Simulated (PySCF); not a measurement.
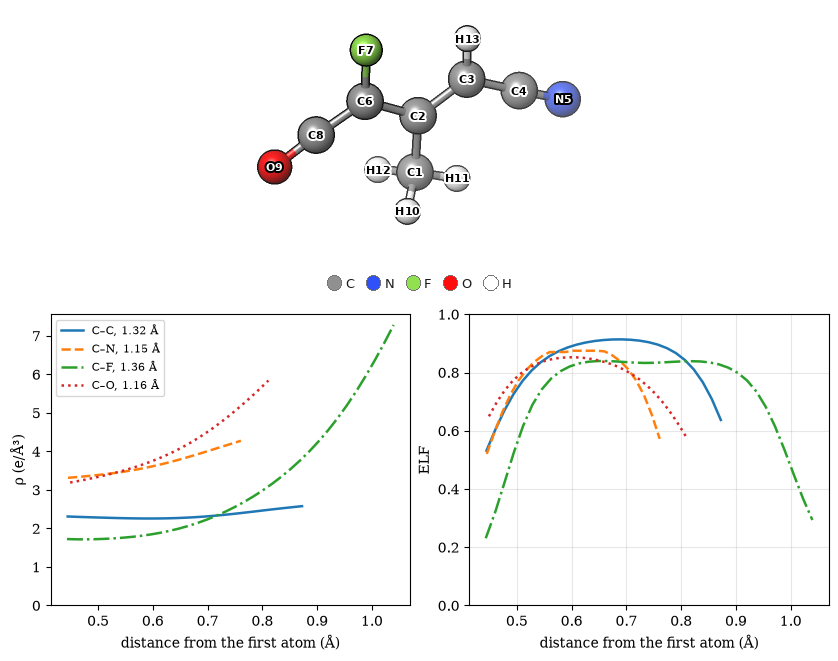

C6H4FNO (SMILES C/C(=C\C#N)C(F)=C=O). Total electron density and electron localisation function along straight lines between neighbouring atoms. The curves leave out the atomic cores. The structure is drawn too.

Geometry: GFN2-xTB.

Method: PBE0/pcSseg-1, SCF density, gas phase, non-relativistic in PySCF.

```xyz
13

C    -0.2056    1.2608   -0.1879
C    -0.0012   -0.2063    0.0255
C    -1.0057   -1.1037    0.0245
C    -2.3453   -0.7436   -0.1765
N    -3.4483   -0.4692   -0.3390
C     1.3639   -0.6462    0.2402
F     1.5878   -1.9762    0.4383
C     2.3899    0.1788    0.2527
O     3.2431    0.9624    0.2499
H     0.1487    1.8258    0.6737
H    -1.2606    1.4750   -0.3390
H     0.3499    1.6007   -1.0617
H    -0.8213   -2.1577    0.1818
```

What kind of bonding do the profiles show?

C–C (1.32 Å): the density is about 2.3 e/Å³ at the midpoint; the ELF peaks at about 0.90 between the atoms (a short, multiple covalent bond).
C–N (1.15 Å): ρ at the midpoint is about 3.5 e/Å³; the ELF peaks at about 0.85 between the atoms; a multiple bond.
C–F (1.36 Å): ρ is about 2.1 e/Å³ halfway, with its minimum of 1.7 e/Å³ about 0.5 Å from C; the ELF peaks at about 0.85 between the atoms; a polar covalent bond.
C–O (1.16 Å): ρ is about 3.6 e/Å³ halfway; the ELF peaks at about 0.85 between the atoms (a multiple bond).

Cost: the PBE0/pcSseg-1 NMR shielding run behind this (13 atoms in its input) took 29 s on one thread of Arm Neoverse V1, with a peak memory of 0.76 GiB. The host was shared, so the time is rough.
